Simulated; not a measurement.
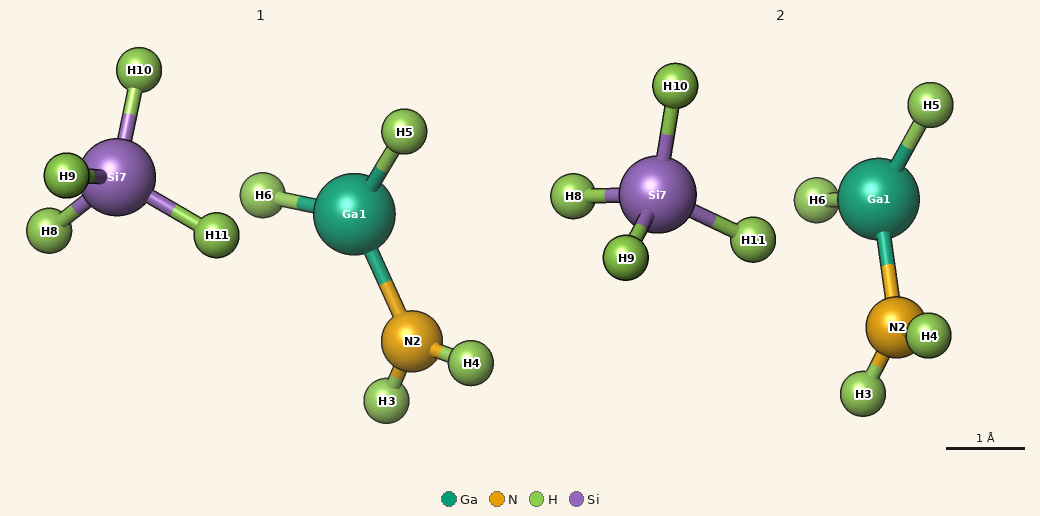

Two geometries of GaSiNH$_{8}$, drawn at one scale. One is the start of a relaxation, the other its converged end. The picture is a ball-and-stick view, seen at a tilt.

All numbers below come from RKS PBE0-D4/def2-SVP. Settings: no spin polarisation; force threshold 0.03 eV/Å; at most 50 steps.

Which of the two is the end point?

Answer. Structure 1 is the relaxed one. The run was meant to prepare an end point of a later path (reaction) calculation, from a guessed geometry; whether the relaxed structure still is that end point isn't judged here. After 24 accepted moves (25 points after the start) the energy has fallen by 27.6 kJ/mol. The largest force component goes from 1.4 to 0.014 eV/Å. The line search rejected the trial step at point 19 of the run, counted from 0. The forces were under the threshold at step 17 (counted from 0), but the run went on from there. The atom that moves furthest after the best rigid fit is H9 (1.20 Å). Largest moves by element: H 1.20 Å, N 0.67 Å, Ga 0.46 Å, Si 0.35 Å. Some distances before and after: Ga1–H11 2.280 → 2.556 Å, Ga1–N2 1.883 → 1.812 Å, Si7–H11 1.480 → 1.501 Å, Si7–H9 1.500 → 1.493 Å. Among the angles between lasting bonds that change: H5–Ga1–H6 128.0° → 125.7°. Cost: 98 s on 2 threads of AMD EPYC 7R43 64-Core Processor (Zen 3), with other jobs on the host, peak memory 0.24 GiB.

Limits of the set-up: the start holds two separate molecules, 2.3 Å apart at their closest, whose relative position is a soft coordinate.
